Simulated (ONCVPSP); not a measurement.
# An ONCV potential for Gd, from input to tests

Do these settings give a usable potential? It is generated, then checked for transferability, scattering, ghosts and hardness.

The numbers are computed with ONCVPSP 4.0.1 (PBE, scalar-relativistic, spin-unpolarised reference atom).

**1. Settings**

The settings as typed:

* element: gadolinium (Gd, Z = 64)
* type: optimised norm-conserving Vanderbilt (ONCV)
* frozen core: [Kr] 4d10
* valence charge: 18
* reference configuration: 4f7 5s2 5p6 5d1 6s2
* partial waves: 5s+6s: rc 1.90 bohr, ncon 3, nbas 6, qcut 5.4 1/bohr, 2 projectors; 5p: rc 2.05 bohr, ncon 3, nbas 6, qcut 6.5 1/bohr, 2 projectors, debl 2 Ha; 5d: rc 3.20 bohr, ncon 5, nbas 10, qcut 3.8 1/bohr, 2 projectors, debl 0.8 Ha; 4f: rc 1.20 bohr, ncon 4, nbas 8, qcut 14.1 1/bohr, 2 projectors, debl 1.7 Ha
* local potential: polynomial inside 0.80 bohr (lpopt 5, dvloc0 0 Ha)
* core correction: Teter function, fcfact 2.5, rcfact 1.15

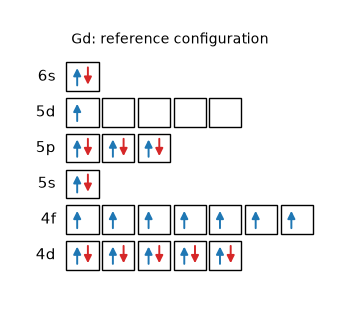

The outer shells as boxes. The arrows follow Hund's rule for the drawing; the calculation itself is spin-unpolarised.

**2. Generating the potential**

Gd.dat reads:

```
# ATOM AND REFERENCE CONFIGURATION
# atsym  z   nc   nv     iexc    psfile
  Gd 64.00    9    5        4      upf
#
#   n    l    f
    1    0    2.00
    2    0    2.00
    2    1    6.00
    3    0    2.00
    3    1    6.00
    3    2   10.00
    4    0    2.00
    4    1    6.00
    4    2   10.00
    4    3    7.00
    5    0    2.00
    5    1    6.00
    5    2    1.00
    6    0    2.00
#
# PSEUDOPOTENTIAL AND OPTIMIZATION
# lmax
    3
#
#   l,   rc,      ep,       ncon, nbas, qcut
    0    1.90    0.00    3    6    5.40
    1    2.05    0.00    3    6    6.50
    2    3.20    0.00    5   10    3.80
    3    1.20    0.00    4    8   14.10
#
# LOCAL POTENTIAL
# lloc, lpopt,  rc(5),   dvloc0
    4    5    0.80    0.00
#
# VANDERBILT-KLEINMAN-BYLANDER PROJECTORs
# l, nproj, debl
    0    2    1.70
    1    2    2.00
    2    2    0.80
    3    2    1.70
#
# MODEL CORE CHARGE
# icmod, fcfact, rcfact
    3    2.50    1.15
#
# LOG DERIVATIVE ANALYSIS
# epsh1, epsh2, depsh
   -3.00    5.00    0.02
#
# OUTPUT GRID
# rlmax, drl
    6.00    0.01
#
# TEST CONFIGURATIONS
# ncnf
    4
# nvcnf
#   n    l    f
    5
    4    3    7.00
    5    0    2.00
    5    1    6.00
    5    2    1.00
    6    0    1.00
#
    5
    4    3    7.00
    5    0    2.00
    5    1    6.00
    5    2    1.00
    6    0    0.00
#
    5
    4    3    7.00
    5    0    2.00
    5    1    6.00
    5    2    0.00
    6    0    0.00
#
    6
    4    3    7.00
    5    0    2.00
    5    1    6.00
    5    2    1.00
    6    0    0.00
    6    1    2.00
#
```

On the command line:

```console
$ oncvpsp.x < Gd.dat > Gd.out
```

What the program wrote to Gd.out (without the consistency checks and plot data):

```text
ONCVPSP  (Optimized Norm-Conservinng Vanderbilt PSeudopotential)
scalar-relativistic version 4.0.1

#   n    l    f        energy (Ha)
    1    0    2.00    -1.8413233E+03
    2    0    2.00    -3.0402608E+02
    2    1    6.00    -2.7053147E+02
    3    0    2.00    -6.7400484E+01
    3    1    6.00    -5.7025972E+01
    3    2   10.00    -4.3338484E+01
    4    0    2.00    -1.3576592E+01
    4    1    6.00    -1.0157242E+01
    4    2   10.00    -5.4285288E+00
    4    3    7.00    -3.1960196E-01
    5    0    2.00    -1.8279399E+00
    5    1    6.00    -1.0019534E+00
    5    2    1.00    -9.3085780E-02
    6    0    2.00    -1.5162985E-01

Reference configufation results
  iterations    33
  all-electron total energy (Ha)   -1.12711197D+04

Begin loop to  construct optimized pseudo wave functions
and semi-local pseudopoentials for all angular momenta

Calculating optimized projector #   1

 for l=   0

    Fraction of norm inside rc  0.897335
    Optimizing pswf for qcut=   5.40 a_B^-1,  ecut=  14.56 Ha
    Residual kinetic energy error=  5.06D-05 Ha

    Energy error per electron        Cutoff
         Ha          eV             Ha
         0.01000     0.27211        8.64
         0.00100     0.02721       11.44
         0.00010     0.00272       14.07
         0.00001     0.00027       31.21

Calculating optimized projector #   2

 for l=   0

    Fraction of norm inside rc  0.043321
    Optimizing pswf for qcut=   5.40 a_B^-1,  ecut=  14.56 Ha
    Residual kinetic energy error=  2.54D-05 Ha

    Energy error per electron        Cutoff
         Ha          eV             Ha
         0.01000     0.27211        6.14
         0.00100     0.02721       10.42
         0.00010     0.00272       13.17
         0.00001     0.00027       19.19

   Wellstate for l =  1  n =  7
     eigenvalue =   0.9980
     asymptotic potential =   1.4980
     half-point radius =  4.9236

Calculating optimized projector #   1

 for l=   1

    Fraction of norm inside rc  0.829097
    Optimizing pswf for qcut=   6.49 a_B^-1,  ecut=  21.07 Ha
    Residual kinetic energy error=  1.69D-06 Ha

    Energy error per electron        Cutoff
         Ha          eV             Ha
         0.01000     0.27211        5.41
         0.00100     0.02721       12.73
         0.00010     0.00272       16.17
         0.00001     0.00027       18.84

Calculating optimized projector #   2

 for l=   1

    Fraction of norm inside rc  0.083652
    Optimizing pswf for qcut=   6.49 a_B^-1,  ecut=  21.07 Ha
    Residual kinetic energy error=  2.55D-06 Ha

    Energy error per electron        Cutoff
         Ha          eV             Ha
         0.01000     0.27211        5.26
         0.00100     0.02721       12.82
         0.00010     0.00272       16.73
         0.00001     0.00027       19.49

   Wellstate for l =  2  n =  7
     eigenvalue =   0.7069
     asymptotic potential =   1.2069
     half-point radius =  7.3164

Calculating optimized projector #   1

 for l=   2

    Fraction of norm inside rc  0.684236
    Optimizing pswf for qcut=   3.81 a_B^-1,  ecut=   7.24 Ha
    Residual kinetic energy error=  1.73D-04 Ha

    Energy error per electron        Cutoff
         Ha          eV             Ha
         0.01000     0.27211        4.79
         0.00100     0.02721        6.27
         0.00010     0.00272        8.36
         0.00001     0.00027       32.68

Calculating optimized projector #   2

 for l=   2

    Fraction of norm inside rc  0.160563
    Optimizing pswf for qcut=   3.81 a_B^-1,  ecut=   7.24 Ha
    Residual kinetic energy error=  5.14D-04 Ha

    Energy error per electron        Cutoff
         Ha          eV             Ha
         0.01000     0.27211        5.17
         0.00100     0.02721        6.84
         0.00010     0.00272       10.90
         0.00001     0.00027       32.75

   Wellstate for l =  3  n =  5
     eigenvalue =   1.3804
     asymptotic potential =   1.8804
     half-point radius =  2.7515

Calculating optimized projector #   1

 for l=   3

    Fraction of norm inside rc  0.813089
    Optimizing pswf for qcut=  14.11 a_B^-1,  ecut=  99.61 Ha
    Residual kinetic energy error=  2.10D-05 Ha

    Energy error per electron        Cutoff
         Ha          eV             Ha
         0.01000     0.27211       76.34
         0.00100     0.02721       86.10
         0.00010     0.00272       94.23
         0.00001     0.00027      139.51

Calculating optimized projector #   2

 for l=   3

    Fraction of norm inside rc  0.091794
    Optimizing pswf for qcut=  14.11 a_B^-1,  ecut=  99.61 Ha
    Residual kinetic energy error=  2.46D-05 Ha

    Energy error per electron        Cutoff
         Ha          eV             Ha
         0.01000     0.27211       72.86
         0.00100     0.02721       84.87
         0.00010     0.00272       94.41
         0.00001     0.00027      118.10

Construct Vanderbilt / Kleinmman-Bylander projectors

B matrix Hermiticity error, ll=   0
   1   2    1.4156E-04

  Orthonormal projector coefficients  2.0446E+01  1.2777E+00

B matrix Hermiticity error, ll=   1
   1   2   -1.8967E-04

  Orthonormal projector coefficients  1.4659E+01  9.6073E-01

B matrix Hermiticity error, ll=   2
   1   2   -3.5752E-05

  Orthonormal projector coefficients  6.2589E+00 -1.0988E+00

B matrix Hermiticity error, ll=   3
   1   2    4.1117E-04

  Orthonormal projector coefficients -1.1708E+01 -5.2890E+00

Model core correction analysis
  based on d2Exc/dn_idn_j

d2excae - all-electron derivatives

   -2.028839D-02   -1.249231D-02   -9.323700D-03   -3.097330D-03
   -1.122246D-03
   -1.249207D-02   -2.638870D-02   -2.308541D-02   -8.373867D-03
   -1.541151D-03
   -9.323499D-03   -2.308537D-02   -2.337517D-02   -1.201056D-02
   -2.613020D-03
   -3.097225D-03   -8.373707D-03   -1.201047D-02   -1.758520D-02
   -1.526886D-02
   -1.122118D-03   -1.540827D-03   -2.612287D-03   -1.526488D-02
   -2.500816D-02

d2excps - pseudofunction derivatives with no core correction

   -4.811077D-02   -2.128852D-02   -1.344490D-02   -3.069947D-03
   -1.895963D-03
   -2.128886D-02   -2.621484D-02   -2.339681D-02   -8.184116D-03
   -1.586530D-03
   -1.344492D-02   -2.339680D-02   -2.382640D-02   -1.210079D-02
   -2.682441D-03
   -3.069840D-03   -8.183907D-03   -1.210067D-02   -1.837577D-02
   -1.533770D-02
   -1.895899D-03   -1.586229D-03   -2.681723D-03   -1.533378D-02
   -2.499565D-02

rms 2nd derivative error    6.213454E-03

rmatch, rhocmatch    0.9042   12.9119

Teter function model core charge with specified parameters

d2excps - pseudofunction derivatives with core correction

   -4.028628D-02   -1.894931D-02   -1.258456D-02   -3.031090D-03
   -1.672996D-03
   -1.894928D-02   -2.550590D-02   -2.297229D-02   -8.176667D-03
   -1.517548D-03
   -1.258445D-02   -2.297225D-02   -2.363362D-02   -1.211280D-02
   -2.637506D-03
   -3.030975D-03   -8.176456D-03   -1.211268D-02   -1.838645D-02
   -1.533386D-02
   -1.672899D-03   -1.517231D-03   -2.636788D-03   -1.532994D-02
   -2.498960D-02

rms 2nd derivative error    4.502487E-03

Pseudoatom total energy -109.422781

Diagnostic tests using Vanderbilt-Kleinman-Bylander pseudopotentials
  1 or more projectors used as specified by nproj input data

   l    rcore       rmatch      e in        delta e   norm test  slope test

   0   1.9098622   1.9678498  -1.8279399   0.0000255   1.0001531   1.0001657
   0   1.9098622   1.9678498  -0.1516298   0.0000021   1.0000327   1.0000319

   1   2.0520022   2.1143054  -1.0019534   0.0000026   1.0001212   1.0001334
   1   2.0520022   2.1143054   0.9980466   0.0000388   1.0002126   1.0002126

   2   3.2138556   3.3114353  -0.0930858  -0.0000002   1.0000235   1.0000243
   2   3.2138556   3.3114353   0.7069142   0.0000052   1.0000521   1.0000521

   3   1.2049181   1.2415020  -0.3196020   0.0000043   1.0002886   1.0002705
   3   1.2049181   1.2415020   1.3803980   0.0000206   1.0005337   1.0005337

 Testing for bound ghosts
   n   l    E NL Schr. Eq   E Basis Diag.   E Cutoff

       0                      -14.657696     35.11  WARNING - GHOST(-)
   1   0       -1.827914       -1.827862     35.11
   2   0       -0.151628       -0.089718     35.11

       1                       -3.113922     36.90  WARNING - GHOST(-)
   2   1       -1.001951       -1.001926     36.90

   3   2       -0.093086       -0.092513     53.65

   4   3       -0.319598       -0.316985    267.88

 Testing for highly-localized positive-energy ghosts
       l    <radius>/rc     E Basis Diag.   E Cutoff

       2        0.189573        0.345973     53.65  WARNING - GHOST(+)

Test configuration 0

   n   l     f        eae           eps        diff
   1   0  2.0000-1841.32329295
   2   0  2.0000 -304.02607810
   2   1  6.0000 -270.53147182
   3   0  2.0000  -67.40048395
   3   1  6.0000  -57.02597185
   3   2 10.0000  -43.33848399
   4   0  2.0000  -13.57659179
   4   1  6.0000  -10.15724169
   4   2 10.0000   -5.42852876
   4   3  7.0000   -0.31960196   -0.31959768    4.28D-06
   5   0  2.0000   -1.82793988   -1.82791441    2.55D-05
   5   1  6.0000   -1.00195343   -1.00195087    2.57D-06
   5   2  1.0000   -0.09308578   -0.09308597   -1.88D-07
   6   0  2.0000   -0.15162985   -0.15162775    2.09D-06

    Total energies and differences
      AE_ref= -1.12711197D+04  AE_tst= -1.12711197D+04  dif=  0.00D+00
      PS_ref= -1.09422781D+02  PS_tst= -1.09422781D+02  dif=  1.42D-14
      PSP excitation error= -1.42D-14

Test configuration 1

   n   l     f        eae           eps        diff
   1   0  2.0000-1841.55764028
   2   0  2.0000 -304.25927841
   2   1  6.0000 -270.76474124
   3   0  2.0000  -67.63334664
   3   1  6.0000  -57.25884306
   3   2 10.0000  -43.57134549
   4   0  2.0000  -13.80953925
   4   1  6.0000  -10.39020297
   4   2 10.0000   -5.66145858
   4   3  7.0000   -0.55235424   -0.55361420   -1.26D-03
   5   0  2.0000   -2.06090639   -2.06134049   -4.34D-04
   5   1  6.0000   -1.23463532   -1.23481429   -1.79D-04
   5   2  1.0000   -0.30882791   -0.30886517   -3.73D-05
   6   0  1.0000   -0.34088189   -0.34091348   -3.16D-05

    Total energies and differences
      AE_ref= -1.12711197D+04  AE_tst= -1.12708755D+04  dif=  2.44D-01
      PS_ref= -1.09422781D+02  PS_tst= -1.09178492D+02  dif=  2.44D-01
      PSP excitation error= -7.26D-05

Test configuration 2

   n   l     f        eae           eps        diff
   1   0  2.0000-1841.83372001
   2   0  2.0000 -304.53364645
   2   1  6.0000 -271.03922720
   3   0  2.0000  -67.90680933
   3   1  6.0000  -57.53232382
   3   2 10.0000  -43.84486862
   4   0  2.0000  -14.08317225
   4   1  6.0000  -10.66389317
   4   2 10.0000   -5.93516214
   4   3  7.0000   -0.82556784   -0.82858931   -3.02D-03
   5   0  2.0000   -2.33421192   -2.33523540   -1.02D-03
   5   1  6.0000   -1.50610298   -1.50654778   -4.45D-04
   5   2  1.0000   -0.55777293   -0.55778253   -9.61D-06

    Total energies and differences
      AE_ref= -1.12711197D+04  AE_tst= -1.12704308D+04  dif=  6.89D-01
      PS_ref= -1.09422781D+02  PS_tst= -1.08733609D+02  dif=  6.89D-01
      PSP excitation error= -2.93D-04

Test configuration 3

psatom: WARNING lschvkbb convergence error n,l,iter=   3   2   4
ea(ii),et,emin,emax -1.010401E-01 -1.111441E-01 -1.111441E-01 -1.111441E-01
run_config: WARNING for fully non-local PS atom, stg. 1
 WARNING no output for configuration 4

Test configuration 4

   n   l     f        eae           eps        diff
   1   0  2.0000-1841.41594009
   2   0  2.0000 -304.11778720
   2   1  6.0000 -270.62317328
   3   0  2.0000  -67.49196326
   3   1  6.0000  -57.11745125
   3   2 10.0000  -43.42997379
   4   0  2.0000  -13.66839516
   4   1  6.0000  -10.24907399
   4   2 10.0000   -5.52035947
   4   3  7.0000   -0.41129888   -0.41315454   -1.86D-03
   5   0  2.0000   -1.92056251   -1.92095260   -3.90D-04
   5   1  6.0000   -1.09338315   -1.09341951   -3.64D-05
   5   2  1.0000   -0.16435537   -0.16424957    1.06D-04
   6   1  2.0000   -0.08842133   -0.08842873   -7.40D-06

    Total energies and differences
      AE_ref= -1.12711197D+04  AE_tst= -1.12709037D+04  dif=  2.16D-01
      PS_ref= -1.09422781D+02  PS_tst= -1.09206686D+02  dif=  2.16D-01
      PSP excitation error= -8.72D-05
```

Wall time 9.5 s (1 thread, shared host).

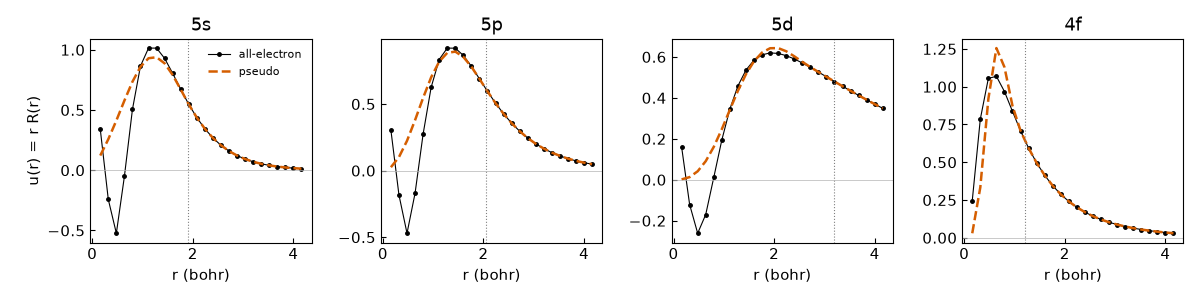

All-electron and pseudo partial waves (5s, 5p, 5d, 4f), with the matching radii dotted. The curves join 26 sampled radii, too few to resolve the innermost nodes.

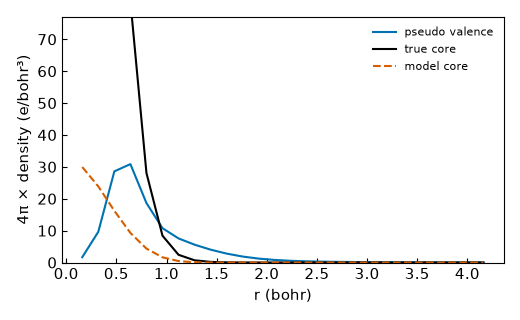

Valence density, true core and model core. The true core is left out near the nucleus, where the program caps it.

**3. The configuration tests of the same run**

1 test gave no usable energy difference (4f7 5s2 5p6 5d0 6s0).

Energies count from the reference configuration 4f7 5s2 5p6 5d1 6s2; the error is all-electron less pseudo.

```tsv
valence configuration	charge	ΔE all-electron (eV)	error AE − PS (meV)
4f7 5s2 5p6 5d1 6s1	+1	6.645	-2.0
4f7 5s2 5p6 5d1 6s0	+2	18.745	-8.0
4f7 5s2 5p6 5d1 6s0 6p2	0	5.878	-2.4
```

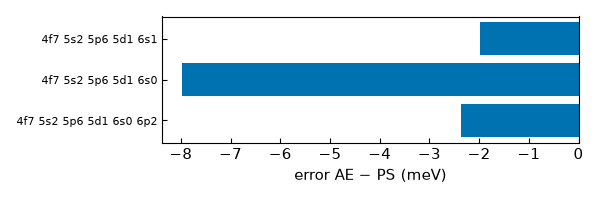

Error of the potential in each test configuration.

**4. Scattering by logarithmic derivatives**

Taken from the files of the generation run. The phase is arctan(r·R′/R) of the radial function R, unwrapped, with energies in Ha. A pole is an energy at which the radial function vanishes at the test radius. The pseudo phase is shifted by a multiple of π to meet the all-electron one at the reference energy. Levels narrower than the energy grid can be missing from the poles. The last column is the largest difference on the grid between −0.5 and +0.5 Ha.

| channel | radius (bohr) | reference (Ha) | poles AE | poles PS | window around the reference with phases within 0.05 rad (Ha) | largest difference near zero (rad) |
| --- | --- | --- | --- | --- | --- | --- |
| s | 1.93 | -0.15 | -1.27 | -1.27 | the whole range | 0.000 |
| p | 2.08 | -1.00 | -0.37 | -0.37 | the whole range | 0.000 |
| d | 3.25 | -0.09 | 0.14, 2.25 | 0.14, 2.29 | below 3.1 | 0.001 |
| f | 1.22 | -0.32 | 0.60 | 0.60 | the whole range | 0.000 |

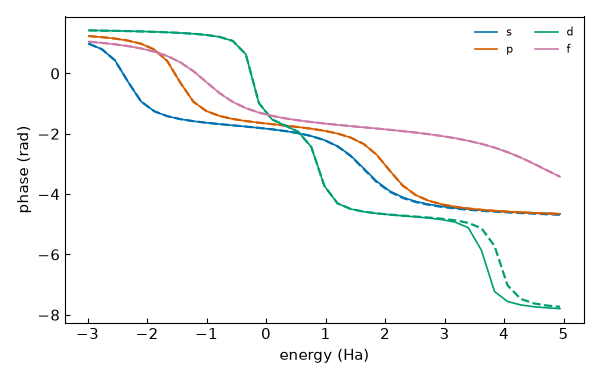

All-electron (solid) and pseudo (dashed) phases against energy.

**5. Plane-wave cutoff and ghosts**

Read off the output, the cutoffs (Ha) at which the residual kinetic energy of the hardest occupied pseudo-wave falls to 1 and 0.1 mHa per electron: 86 Ha and 94 Ha.

The program's own ghost test: GHOST(-) flagged for s at -398.9 eV, p at -84.7 eV; GHOST(+) flagged for d at 9.4 eV.

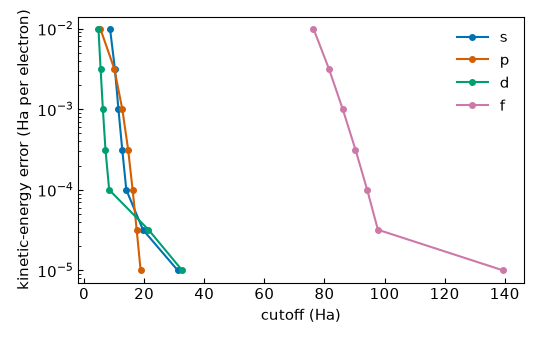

Convergence profile of the first projector's wave in each channel.

**6. Summary of results**

```
                                                quantity                                                value
  cutoffs for 1 and 0.1 mHa per electron, occupied waves                                      86 Ha and 94 Ha
                                            bound ghosts                      s at -398.86 eV, p at -84.73 eV
                                          GHOST(+) flags                                            d at 9 eV
                            largest test error (AE − PS)  -8.0 meV, for 4f7 5s2 5p6 5d1 6s0 (1 test unsolved)
largest phase difference near zero energy, channels read                                            0.001 rad
 rms error of d²Exc/dn², without and with the model core                                    6.21 and 4.50 mHa
```

It has a bound ghost (s, p), a state that the atom doesn't have, and that rules the file out. By total energies transferability is good where solved: the largest error is 8.0 meV on 18.7 eV, for 4f7 5s2 5p6 5d1 6s0. Atomic tests can pass in spite of a ghost, since they solve only for the levels asked. Of the tests 1 gave no usable energy difference, which is a warning in itself. It counts as very hard, with 86 Ha needed at the looser tolerance. At the looser tolerance the 4f wave is the slowest; 5p needs 13 Ha. Near zero energy the phases of the channels with partial waves agree within 0.001 rad. The program also flags highly localised states, GHOST(+) (d).
